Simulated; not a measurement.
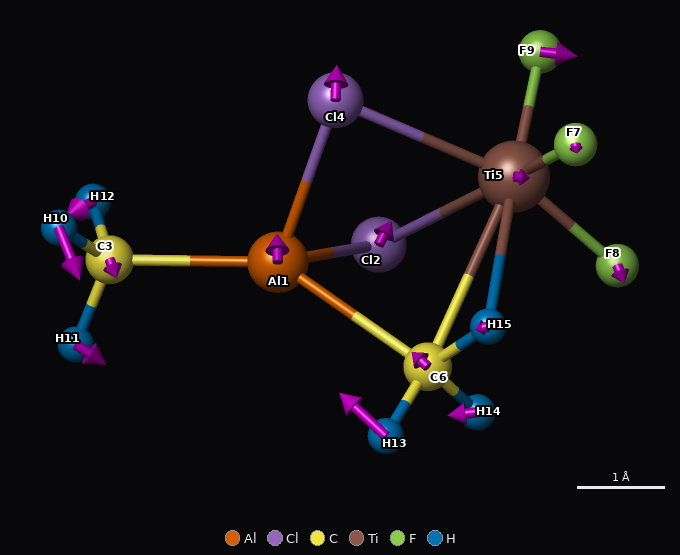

A constrained relaxation of C2H6AlCl2F3Ti. The starting structure is drawn; purple arrows show the displacements, at their true length. The two geometries are superimposed by the best rigid fit.

A ball-and-stick model, seen at a tilt.

The reaction that was planned forms Al1–C6, Cl2–Ti5 and breaks Al1–Cl2, Ti5–C6 (atoms numbered from 1 in input order).

Method: RKS PBE0-D4/def2-SVP.

The input:
```yaml
crystal:
  periodic: [false, false, false]
  atoms:
    - {symbol: Al, position_ang: [-0.233500, -0.090800, -0.885600]}
    - {symbol: Cl, position_ang: [2.159400, -0.947400, -0.337200]}
    - {symbol: C, position_ang: [-0.452100, -0.189900, -2.839900]}
    - {symbol: Cl, position_ang: [0.144300, 1.889100, -0.278000]}
    - {symbol: Ti, position_ang: [0.927500, 0.758900, 1.634300]}
    - {symbol: C, position_ang: [-1.057400, -0.800400, 1.125300]}
    - {symbol: F, position_ang: [-0.040300, 1.758500, 2.644900]}
    - {symbol: F, position_ang: [1.355500, -0.459900, 2.744200]}
    - {symbol: F, position_ang: [2.380600, 1.661900, 1.562700]}
    - {symbol: H, position_ang: [-1.176800, 0.520500, -3.244100]}
    - {symbol: H, position_ang: [-0.740000, -1.184000, -3.177900]}
    - {symbol: H, position_ang: [0.515300, 0.037400, -3.302900]}
    - {symbol: H, position_ang: [-2.024100, -1.259300, 0.882500]}
    - {symbol: H, position_ang: [-0.461900, -1.622800, 1.549900]}
    - {symbol: H, position_ang: [-1.296600, -0.071800, 1.921700]}
basis:
  gaussian: {orbitals: def2-SVP}
hamiltonian: {xc: pbe0, dispersion: d4}
relax: {f_tol: 0.04, max_steps: 150, escape_saddle: false, constraints: [{distance: [0, 5]}, {distance: [1, 4]}, {distance: [0, 1]}, {distance: [4, 5]}]}
```

Launched with:
```bash
dft run in.yaml --threads 4 --pin off --events-out ev --progress --plain --max-ram 66560MiB --backend cuda --devices 0, --max-vram 37GiB
```

Which element moves most?

Answer. Hydrogen: up to 0.75 Å, against 0.44 Å for chlorine.

What happened in the run?

Answer. Over 7 geometry steps the energy falls by 12.1 kcal/mol. The largest force component left free by the constraints goes from 2.3 to 0.021 eV/Å. The atom that moves furthest after the best rigid fit is H13 (0.75 Å). By element the largest moves are H 0.75 Å, Cl 0.44 Å, F 0.43 Å, Al 0.38 Å, C 0.27 Å, Ti 0.19 Å. Among the contacts that change: Cl4–Ti5 2.355 → 2.659 Å, Al1–Cl4 2.105 → 2.192 Å, Ti5–H15 2.392 → 2.473 Å, Al1–C3 1.969 → 1.925 Å. Bond angles that change, for instance: C3–Al1–C6 144.8° → 120.1°, Al1–C6–H13 104.6° → 87.2°, Ti5–C6–H13 167.4° → 153.8°. The run took about 27 s of wall time on a shared GPU.

Hardware: one NVIDIA H100 GPU, with 4 threads of AMD EPYC 7R13. The host and GPU were shared with other jobs. The program was a development build.
